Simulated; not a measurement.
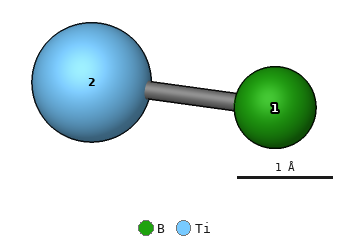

**Figure 1.** The input geometry (ball-and-stick view, seen at a tilt; atoms are numbered from 1 in the order of the input). Sticks mark near contacts. Bond lengths as drawn: B–Ti 2.05 Å.

## Run report: TiB, geometry relaxation

TiB, multiplicity 6, SMILES [B][Ti], computed with UKS PBE0-D4/def2-TZVPP.

Figures and captions count atoms from 1; the log counts them from 0 in places.

### The input
```yaml
crystal:
  periodic: [false, false, false]
  atoms:
    - { symbol: B, position_ang: [0.0, 0.0, -0.05394968] }
    - { symbol: Ti, position_ang: [0.0, 0.0, 1.99854968] }
magnetization:
  spin_polarized: true
  initial_magnetization: 5
basis:
  gaussian: { orbitals: def2-TZVPP }
hamiltonian:
  xc: pbe0
  dispersion: d4
relax:
  f_tol: 0.002
  max_steps: 150
```

Launched with:
```bash
dft run input.yaml --threads 2 --pin off --max-ram 5120MiB --backend cpu --events-out ev --progress --plain --runs-dir out
```

### Output
```
The last accepted step is kept in [file] (removed where the run ends without a failure and the disk answers)
Engine: dft, x86_64-unknown-linux-gnu
Functional definition: PBE0
  parameter a = 0.25
  parameter kappa = 0.804
  parameter beta = 0.06672455060314922
  exchange = (1 - a)*pbe_x(kappa = kappa, mu = beta*pi^2/3) + a*exact_x
  correlation = pbe_c(beta = beta)
681 factors; their error is unknown
mean field evaluation 1: about -23775.0161 eV, gradient 3.1e1 eV
mean field evaluation 2: about -23761.5742 eV, gradient 5.8e1 eV
mean field evaluation 4: about -23778.8215 eV, gradient 1.7e0 eV
mean field evaluation 8: about -23778.9755 eV, gradient 1.2e-1 eV
mean field evaluation 16: about -23778.9760 eV, gradient 2.6e-4 eV
mean field evaluation 32: about -23778.9760 eV, gradient 1.3e-5 eV
mean field -23778.97597718 eV, -873.8612491925 hartree, gradient 1.3e-5 eV, S^2 8.754222; 5 other end points of the search recorded, 0 dependent functions left out
the calculation of the forces begins
reference -23778.97600609 eV, -873.8612502548 hartree; 16, 11 occupied and 79, 84 virtual orbitals, 681 factors
relax step   1: F+E_penalty+E_count = -23779.00961602 eV  Δ(F+E_penalty+E_count) = +0.000e0 eV  max|allowed force component| = 3.264e-1 eV/Å  Δτ_max = 0.0000 Å  (75 SCF iters, accepted)
these checks for a lower state are left out or cut short: starts, cluster_reference, orbital_swaps, neighbouring_geometries, increment
681 factors; their error is unknown
mean field -23778.98006433 eV, -873.8613993926 hartree, gradient 2.6e-5 eV, S^2 8.754109; 0 other end points of the search recorded, 0 dependent functions left out
the calculation of the forces begins
reference -23778.98009322 eV, -873.8614004544 hartree; 16, 11 occupied and 79, 84 virtual orbitals, 681 factors
relax step   2: F+E_penalty+E_count = -23779.01362086 eV  Δ(F+E_penalty+E_count) = -4.005e-3 eV  max|allowed force component| = 7.576e-2 eV/Å  Δτ_max = 0.0099 Å  (50 SCF iters, accepted)
these checks for a lower state are left out or cut short: starts, cluster_reference, orbital_swaps, neighbouring_geometries, increment
681 factors; their error is unknown
mean field -23778.98029928 eV, -873.8614080270 hartree, gradient 1.7e-5 eV, S^2 8.754076; 0 other end points of the search recorded, 0 dependent functions left out
the calculation of the forces begins
reference -23778.98032817 eV, -873.8614090885 hartree; 16, 11 occupied and 79, 84 virtual orbitals, 681 factors
relax step   3: F+E_penalty+E_count = -23779.01383663 eV  Δ(F+E_penalty+E_count) = -2.158e-4 eV  max|allowed force component| = 8.146e-4 eV/Å  Δτ_max = 0.0029 Å  (50 SCF iters, accepted)
681 factors; their error is unknown
mean field evaluation 64: about -23778.9803 eV, gradient 1.0e-3 eV
```

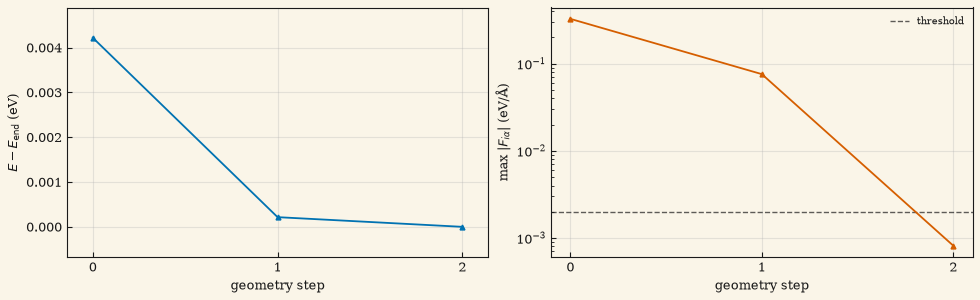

**Figure 2.** Progress of the relaxation, step by step (the first geometry is step 0 here and step 1 in the log). The largest moves after the best rigid fit, 0.013 Å, are those of B1 and Ti2. Largest moves by element: B 0.013 Å, Ti 0.013 Å. Distances before and after: B1–Ti2 2.053 → 2.027 Å. Over 2 geometry steps the energy falls by 0.004 eV. Largest force component: 0.33 eV/Å at the start, 0.00081 eV/Å at the end. (Atoms are counted from 1 in the order of the input.)

```
mean field -23778.98029928 eV, -873.8614080270 hartree, gradient 1.8e-5 eV, S^2 8.754076; 6 other end points of the search recorded, 0 dependent functions left out
the calculation of the forces begins
reference -23778.98032817 eV, -873.8614090885 hartree; 16, 11 occupied and 79, 84 virtual orbitals, 681 factors
Total energy: -23779.01386551 eV, -873.8626415631 hartree
Atom 0 at    -0.000000    -0.000000    -0.041206 Å, force    -0.000000     0.000000    -0.000815 eV/Å
Atom 1 at     0.000000     0.000000     1.985806 Å, force     0.000000    -0.000000     0.000815 eV/Å
Dipole moment:     0.000000    -0.000000     0.726852 e Å
```

### Trajectory as extended XYZ (Å, eV, eV/Å), 3 frames, from step=1 to step=3
```
2
Properties=species:S:1:pos:R:3:forces:R:3 step=1 energy=-23779.00962
B     0.0000    0.0000   -0.0539    0.0000   0.0000   0.3264
Ti    0.0000    0.0000    1.9986    0.0000   0.0000  -0.3264
2
Properties=species:S:1:pos:R:3:forces:R:3 step=2 energy=-23779.01362
B     0.0000    0.0000   -0.0441    0.0000   0.0000   0.0758
Ti    0.0000    0.0000    1.9887    0.0000   0.0000  -0.0758
2
Properties=species:S:1:pos:R:3:forces:R:3 step=3 energy=-23779.01384
B     0.0000    0.0000   -0.0412    0.0000   0.0000  -0.0008
Ti    0.0000    0.0000    1.9858    0.0000   0.0000   0.0008
```

### Key numbers

- outcome: converged
- total energy: −23779.0139 eV
- mean-field energy: −23778.9803 eV
- ⟨S²⟩: 8.754
- SCF solution under orbital rotations: stable
- largest force (length of the vector) at the end: 0.001 eV/Å
- hardware: 2 threads of AMD EPYC (Zen 5), 32 GiB of memory available, shared host
- wall time: 5.1 s (CPU time 9.5 s)
- peak memory: 0.2 GiB
